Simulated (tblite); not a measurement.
# C$_{6}$H$_{12}$FOP: geometry relaxation (part 1 of 4)

System: C$_{6}$H$_{12}$FOP, SMILES COCCP1CC(F)C1.
Method: GFN2-xTB geometry optimisation, gas phase (tblite 0.8.0).

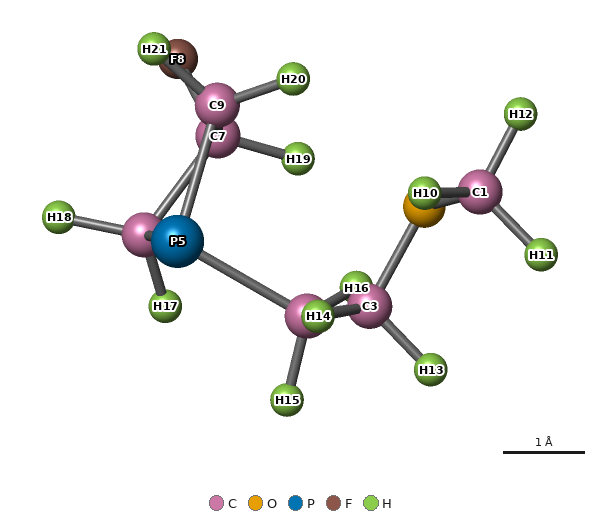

The starting structure (ball-and-stick view, seen at a tilt; atoms are numbered from 1 in the order of the input). Bond lengths as drawn: C–C 1.52 to 1.55 Å, C–F 1.36 Å, C–H 1.09 to 1.10 Å, C–O 1.41 to 1.42 Å and C–P 1.83 to 1.87 Å.

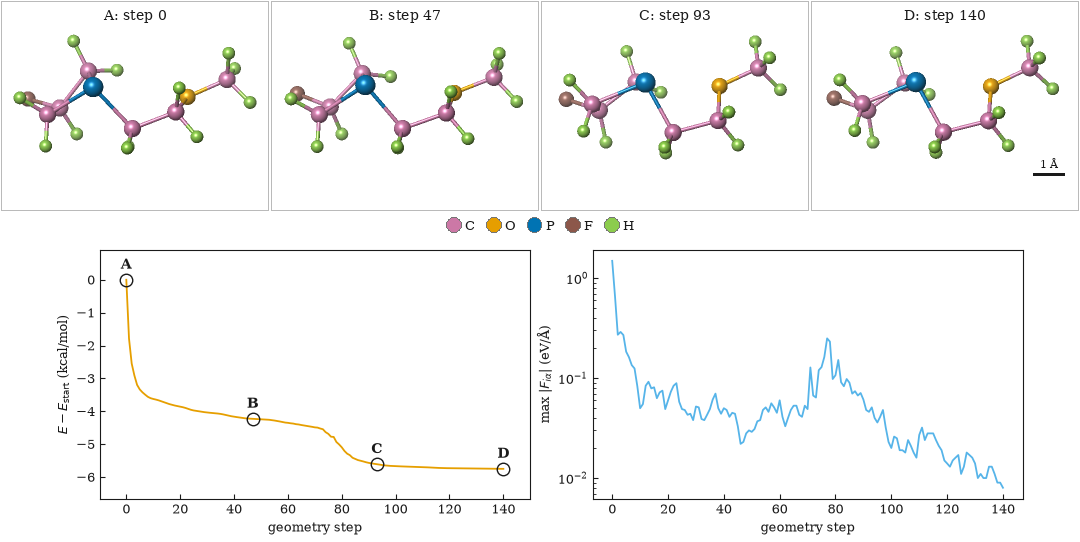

Frames of the relaxation (ball-and-stick view, seen at a tilt) above the curves, on which the letters mark them (steps are counted from 0).

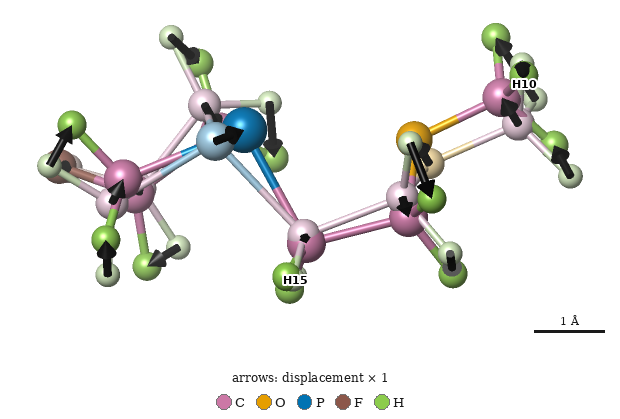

Start (faint) and end (solid) with the displacements as black arrows, at true length (ball-and-stick view, seen at a tilt). The two geometries are laid on each other by the best rigid fit. The largest move after the best rigid fit is that of H12, 1.25 Å. Largest moves by element: H 1.25 Å, C 0.60 Å, P 0.54 Å, O 0.53 Å, F 0.23 Å. Among the contacts that change: P5–C6 1.830 → 1.890 Å, P5–C9 1.831 → 1.877 Å, C6–C7 1.552 → 1.527 Å, C7–F8 1.364 → 1.381 Å. Among the angles that change: C3–C4–P5 112.1° → 104.4°, O2–C3–C4 110.7° → 104.8°, C7–C9–H21 114.8° → 110.6°. Over 140 geometry steps the energy falls by 5.75 kcal/mol. Largest force component: 1.5 eV/Å at the start, 0.008 eV/Å at the end. (Atoms are counted from 1 in the order of the input.)

The input and output of the run follow.

The input:
```
{"job": {"kind": "relax", "xc": "GFN2-xTB", "basis": "xTB"}, "charge": 0, "multiplicity": 1}
C     -3.228200    -0.447300     0.059000
O     -1.849500    -0.352000    -0.223300
C     -1.480800     0.923300    -0.731700
C      0.021200     0.995100    -0.963300
P      0.963600     1.305600     0.619900
C      2.658600     0.839700     0.109400
C      2.355200    -0.661100     0.363800
F      3.376400    -1.359700     0.937800
C      1.156800    -0.378100     1.312000
H     -3.528600     0.287400     0.824100
H     -3.820600    -0.290300    -0.855900
H     -3.453300    -1.449100     0.444800
H     -1.998800     1.053900    -1.690800
H     -1.828800     1.717800    -0.060800
H      0.241600     1.833400    -1.623800
H      0.359400     0.071900    -1.433000
H      2.913900     1.115000    -0.912300
H      3.393400     1.265400     0.801800
H      2.033700    -1.171400    -0.546500
H      0.288100    -1.020700     1.194700
H      1.417700    -0.308400     2.373600
```

The first line tells a small driver script what to run in tblite; the rest is the geometry in Å.

Launch command:
```bash
OMP_NUM_THREADS=1 python <driver script> task.json out
```

Output:
```
step      E/eV     max force
  0    -823.25712    1.864
  1    -823.33468    0.844
  2    -823.36767    0.355
  3    -823.38340    0.382
  4    -823.39577    0.308
  5    -823.40181    0.226
  6    -823.40562    0.206
  7    -823.40869    0.159
  8    -823.41152    0.159
  9    -823.41330    0.108
 10    -823.41434    0.061
 11    -823.41517    0.070
 12    -823.41617    0.106
 13    -823.41742    0.123
 14    -823.41879    0.109
 15    -823.42005    0.086
 16    -823.42113    0.082
 17    -823.42209    0.086
 18    -823.42301    0.080
 19    -823.42381    0.066
 20    -823.42450    0.072
 21    -823.42524    0.083
 22    -823.42623    0.095
 23    -823.42747    0.098
 24    -823.42865    0.075
 25    -823.42951    0.056
 26    -823.43010    0.051
 27    -823.43064    0.049
 28    -823.43123    0.054
 29    -823.43175    0.050
 30    -823.43219    0.052
 31    -823.43255    0.052
 32    -823.43288    0.044
 33    -823.43321    0.044
 34    -823.43358    0.051
 35    -823.43406    0.053
 36    -823.43473    0.064
 37    -823.43558    0.074
 38    -823.43642    0.056
 39    -823.43713    0.059
 40    -823.43774    0.060
 41    -823.43826    0.063
 42    -823.43877    0.060
 43    -823.43930    0.048
 44    -823.43979    0.046
 45    -823.44014    0.035
 46    -823.44033    0.029
 47    -823.44046    0.024
 48    -823.44061    0.031
 49    -823.44078    0.034
 50    -823.44097    0.035
 51    -823.44117    0.038
 52    -823.44143    0.046
 53    -823.44179    0.053
 54    -823.44225    0.057
 55    -823.44278    0.053
 56    -823.44338    0.054
 57    -823.44405    0.059
 58    -823.44479    0.066
 59    -823.44548    0.055
 60    -823.44583    0.080
 61    -823.44642    0.046
 62    -823.44682    0.036
 63    -823.44760    0.044
 64    -823.44799    0.049
 65    -823.44872    0.063
 66    -823.44929    0.056
 67    -823.44993    0.051
 68    -823.45047    0.050
 69    -823.45112    0.073
 70    -823.45181    0.075
 71    -823.45211    0.138
 72    -823.45333    0.075
 73    -823.45429    0.069
 74    -823.45813    0.167
 75    -823.46036    0.183
 76    -823.46414    0.217
 77    -823.46443    0.316
 78    -823.47107    0.283
 79    -823.47429    0.121
 80    -823.47811    0.118
 81    -823.48293    0.169
 82    -823.48648    0.128
 83    -823.48848    0.119
 84    -823.49190    0.135
 85    -823.49348    0.132
 86    -823.49494    0.078
 87    -823.49579    0.089
 88    -823.49677    0.068
 89    -823.49780    0.078
 90    -823.49864    0.072
 91    -823.49929    0.056
 92    -823.49985    0.048
 93    -823.50040    0.057
 94    -823.50099    0.058
 95    -823.50153    0.050
 96    -823.50199    0.052
 97    -823.50234    0.057
 98    -823.50261    0.043
 99    -823.50280    0.027
100    -823.50297    0.023
101    -823.50313    0.028
102    -823.50327    0.026
103    -823.50339    0.022
104    -823.50351    0.020
105    -823.50362    0.022
106    -823.50373    0.026
107    -823.50386    0.023
108    -823.50398    0.022
109    -823.50411    0.022
110    -823.50424    0.028
111    -823.50439    0.034
112    -823.50457    0.029
113    -823.50479    0.030
114    -823.50500    0.030
115    -823.50517    0.029
116    -823.50531    0.025
117    -823.50544    0.022
118    -823.50555    0.024
119    -823.50562    0.018
120    -823.50567    0.014
121    -823.50572    0.017
122    -823.50577    0.018
123    -823.50583    0.020
124    -823.50588    0.018
125    -823.50593    0.013
126    -823.50597    0.014
127    -823.50603    0.021
128    -823.50610    0.024
129    -823.50615    0.017
130    -823.50620    0.014
131    -823.50623    0.014
132    -823.50625    0.013
133    -823.50628    0.013
134    -823.50631    0.013
135    -823.50634    0.014
136    -823.50638    0.015
137    -823.50642    0.014
138    -823.50645    0.011
139    -823.50648    0.010
140    -823.50650    0.009
```

Trajectory as extended XYZ (Å, eV, eV/Å), 39 of the 141 frames kept, from step=0 to step=140:
```
21
Properties=species:S:1:pos:R:3:forces:R:3 step=0 energy=-823.25712
C    -3.2282   -0.4473    0.0590   -0.0300   0.0000   0.0180
O    -1.8495   -0.3520   -0.2233    0.0430   0.1110   0.2630
C    -1.4808    0.9233   -0.7317   -0.2940  -0.3980  -0.1960
C     0.0212    0.9951   -0.9633    0.1270  -0.3140   0.1720
P     0.9636    1.3056    0.6199   -1.0070   1.4930   0.4800
C     2.6586    0.8397    0.1094    0.5260  -0.4460  -0.5200
C     2.3552   -0.6611    0.3638   -0.4290   1.0080   0.6810
F     3.3764   -1.3597    0.9378    0.1230  -0.1740  -0.0870
C     1.1568   -0.3781    1.3120   -0.0080  -0.8290  -0.1470
H    -3.5286    0.2874    0.8241    0.0430  -0.0480  -0.1930
H    -3.8206   -0.2903   -0.8559    0.0330   0.0690   0.1340
H    -3.4533   -1.4491    0.4448    0.3240   0.1880  -0.1320
H    -1.9988    1.0539   -1.6908   -0.0780   0.1380  -0.1840
H    -1.8288    1.7178   -0.0608    0.0980   0.0440   0.1500
H     0.2416    1.8334   -1.6238   -0.0170   0.0710  -0.0500
H     0.3594    0.0719   -1.4330   -0.0700  -0.0460  -0.1190
H     2.9139    1.1150   -0.9123    0.2630  -0.0710  -0.0480
H     3.3934    1.2654    0.8018   -0.0710  -0.2780  -0.1100
H     2.0337   -1.1714   -0.5465    0.2110  -0.1740   0.0830
H     0.2881   -1.0207    1.1947    0.0070  -0.1870   0.0530
H     1.4177   -0.3084    2.3736    0.2060  -0.1590  -0.2460
21
Properties=species:S:1:pos:R:3:forces:R:3 step=4 energy=-823.39577
C    -3.2244   -0.4436    0.0587    0.0300   0.0190   0.0180
O    -1.8471   -0.3459   -0.2034    0.0400   0.0570  -0.0470
C    -1.4932    0.9098   -0.7417    0.0430   0.0740  -0.0140
C     0.0176    0.9874   -0.9538   -0.0360   0.0260   0.0060
P     0.9236    1.3649    0.6477    0.0880  -0.2700  -0.1200
C     2.6556    0.8407    0.0946   -0.1630   0.1430   0.0280
C     2.3353   -0.6262    0.3828   -0.0360   0.0080  -0.0610
F     3.3719   -1.3570    0.9305   -0.0740   0.1820   0.0870
C     1.1425   -0.3868    1.3068   -0.0920   0.1390  -0.0010
H    -3.5288    0.2897    0.8129   -0.0430   0.0640   0.0270
H    -3.8185   -0.2830   -0.8492    0.0280   0.0270  -0.0300
H    -3.4237   -1.4431    0.4367    0.1130  -0.0590   0.0050
H    -2.0081    1.0620   -1.7061   -0.0300  -0.0430   0.0370
H    -1.8177    1.7124   -0.0572    0.0100  -0.0120  -0.0380
H     0.2351    1.8283   -1.6215   -0.0550  -0.0380   0.0180
H     0.3577    0.0680   -1.4362    0.0080   0.0500   0.1180
H     2.9409    1.1030   -0.9241    0.0460  -0.0940   0.0430
H     3.3927    1.2388    0.7926    0.0200  -0.0780  -0.0150
H     2.0557   -1.1737   -0.5205   -0.0200  -0.0400  -0.0460
H     0.2856   -1.0468    1.1956    0.0500  -0.0470  -0.0020
H     1.4386   -0.3287    2.3541    0.0750  -0.1120  -0.0120
21
Properties=species:S:1:pos:R:3:forces:R:3 step=7 energy=-823.40869
C    -3.2202   -0.4407    0.0602    0.0150   0.0050   0.0060
O    -1.8435   -0.3395   -0.2029    0.0000   0.0080  -0.0070
C    -1.4930    0.9135   -0.7448   -0.0230   0.0070   0.0130
C     0.0136    0.9884   -0.9517    0.0120   0.0100  -0.0250
P     0.9193    1.3584    0.6447   -0.0760   0.1000   0.0320
C     2.6426    0.8505    0.0929    0.0780  -0.1220  -0.0280
C     2.3263   -0.6187    0.3797   -0.0310  -0.0150  -0.0310
F     3.3634   -1.3362    0.9392   -0.0030   0.1180   0.1060
C     1.1327   -0.3803    1.3055    0.0680  -0.1350  -0.0190
H    -3.5326    0.2954    0.8124    0.0050  -0.0220  -0.0010
H    -3.8141   -0.2791   -0.8497    0.0460  -0.0140   0.0110
H    -3.4048   -1.4461    0.4350    0.0520   0.0270   0.0010
H    -2.0134    1.0598   -1.7064   -0.0110  -0.0130   0.0100
H    -1.8148    1.7121   -0.0597   -0.0330   0.0820  -0.0010
H     0.2285    1.8248   -1.6202    0.0050   0.0470  -0.0400
H     0.3585    0.0702   -1.4257    0.0120  -0.0420   0.0330
H     2.9512    1.0916   -0.9231   -0.0240   0.0030  -0.0050
H     3.3934    1.2256    0.7893   -0.0350   0.0070   0.0180
H     2.0583   -1.1778   -0.5192   -0.0440  -0.0240  -0.0740
H     0.2894   -1.0573    1.1959   -0.0110  -0.0010   0.0060
H     1.4504   -0.3444    2.3481   -0.0010  -0.0260  -0.0050
21
Properties=species:S:1:pos:R:3:forces:R:3 step=11 energy=-823.41517
C    -3.2145   -0.4387    0.0617    0.0200  -0.0090   0.0030
O    -1.8397   -0.3332   -0.2013    0.0310   0.0400   0.0350
C    -1.4952    0.9192   -0.7449    0.0110   0.0330  -0.0080
C     0.0120    0.9924   -0.9538    0.0010   0.0250   0.0150
P     0.9131    1.3611    0.6478    0.0380  -0.0550  -0.0130
C     2.6396    0.8446    0.0890   -0.0430   0.0320  -0.0060
C     2.3201   -0.6206    0.3732    0.0200  -0.0120   0.0160
F     3.3600   -1.3097    0.9594    0.0270  -0.0360   0.0040
C     1.1317   -0.3886    1.3014   -0.0420   0.0270  -0.0140
H    -3.5332    0.2950    0.8127    0.0130  -0.0130   0.0120
H    -3.8054   -0.2797   -0.8494    0.0080  -0.0220  -0.0080
H    -3.3872   -1.4450    0.4354   -0.0030  -0.0140   0.0190
H    -2.0186    1.0574   -1.7058   -0.0050   0.0130  -0.0050
H    -1.8182    1.7236   -0.0633   -0.0120   0.0170  -0.0310
H     0.2263    1.8283   -1.6256    0.0200  -0.0170  -0.0100
H     0.3597    0.0667   -1.4143   -0.0250   0.0310   0.0130
H     2.9523    1.0865   -0.9251   -0.0380   0.0220  -0.0120
H     3.3874    1.2180    0.7904   -0.0330  -0.0140  -0.0030
H     2.0559   -1.1844   -0.5269    0.0520  -0.0350   0.0320
H     0.2881   -1.0648    1.1962   -0.0280  -0.0040  -0.0110
H     1.4569   -0.3577    2.3426   -0.0140  -0.0090  -0.0270
21
Properties=species:S:1:pos:R:3:forces:R:3 step=15 energy=-823.42005
C    -3.2023   -0.4403    0.0648    0.0010   0.0040   0.0340
O    -1.8269   -0.3151   -0.1867   -0.0130   0.0100  -0.0200
C    -1.4962    0.9346   -0.7467   -0.0100   0.0070   0.0010
C     0.0109    1.0043   -0.9529   -0.0160  -0.0080  -0.0130
P     0.9123    1.3569    0.6509   -0.0810   0.0100  -0.0270
C     2.6288    0.8406    0.0824    0.0170  -0.0250   0.0230
C     2.3216   -0.6283    0.3731   -0.0230   0.0200  -0.0100
F     3.3658   -1.2981    0.9790   -0.0490   0.0010  -0.0370
C     1.1225   -0.3961    1.2915    0.0360  -0.0350   0.0040
H    -3.5288    0.2882    0.8165   -0.0350   0.0220   0.0060
H    -3.7920   -0.2896   -0.8496    0.0410  -0.0130   0.0220
H    -3.3718   -1.4464    0.4420    0.0400  -0.0160  -0.0040
H    -2.0237    1.0601   -1.7079    0.0260  -0.0150  -0.0010
H    -1.8269    1.7443   -0.0765    0.0050   0.0270  -0.0030
H     0.2339    1.8288   -1.6354    0.0210   0.0090   0.0270
H     0.3521    0.0712   -1.4022   -0.0150   0.0090  -0.0130
H     2.9374    1.0918   -0.9319   -0.0240  -0.0150   0.0390
H     3.3705    1.2096    0.7908    0.0440   0.0280  -0.0290
H     2.0733   -1.2040   -0.5230    0.0520  -0.0490   0.0120
H     0.2758   -1.0715    1.1916    0.0270   0.0240  -0.0450
H     1.4546   -0.3709    2.3297   -0.0440   0.0040   0.0330
21
Properties=species:S:1:pos:R:3:forces:R:3 step=18 energy=-823.42301
C    -3.1943   -0.4407    0.0716    0.0000   0.0070   0.0070
O    -1.8203   -0.3018   -0.1793   -0.0090  -0.0070   0.0250
C    -1.4980    0.9457   -0.7481   -0.0180  -0.0090  -0.0020
C     0.0077    1.0107   -0.9541    0.0010  -0.0140  -0.0180
P     0.9032    1.3530    0.6498    0.0220   0.0170   0.0750
C     2.6221    0.8376    0.0822   -0.0090   0.0200   0.0150
C     2.3203   -0.6310    0.3719    0.0160  -0.0340   0.0010
F     3.3636   -1.2923    0.9861    0.0260  -0.0110   0.0320
C     1.1195   -0.4025    1.2861   -0.0240   0.0200   0.0070
H    -3.5314    0.2872    0.8200   -0.0250  -0.0050  -0.0020
H    -3.7783   -0.2977   -0.8468   -0.0010  -0.0040   0.0130
H    -3.3559   -1.4500    0.4459    0.0500   0.0160   0.0090
H    -2.0236    1.0599   -1.7101   -0.0060  -0.0030  -0.0340
H    -1.8313    1.7606   -0.0856    0.0070   0.0160   0.0020
H     0.2418    1.8303   -1.6372    0.0040   0.0390   0.0130
H     0.3448    0.0752   -1.3973    0.0000  -0.0480  -0.0510
H     2.9246    1.0928   -0.9311   -0.0010  -0.0140  -0.0190
H     3.3665    1.2082    0.7866    0.0350   0.0250  -0.0150
H     2.0920   -1.2230   -0.5185   -0.0250   0.0140  -0.0310
H     0.2716   -1.0731    1.1813   -0.0030  -0.0280  -0.0450
H     1.4464   -0.3787    2.3262   -0.0390   0.0010   0.0190
```
